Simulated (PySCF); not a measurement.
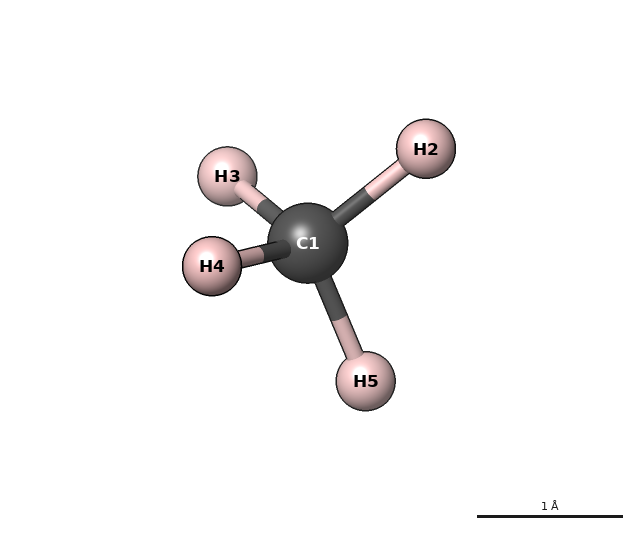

The geometry was computed by an optimisation with PBE0-D4/def2-TZVP. No frequency run is at hand to confirm it as a minimum.

**What is the geometry at C1?**

C1 has 4 neighbours (H2 at 1.09, H3 at 1.09, H4 at 1.09, H5 at 1.09 Å); the arrangement is tetrahedral.

Timing: the PBE0-D4/def2-TZVP relaxation behind this (5 atoms in its input) took 2.1 s (wall time) on 4 threads of Arm Neoverse V2. The host was shared, so the time is rough.
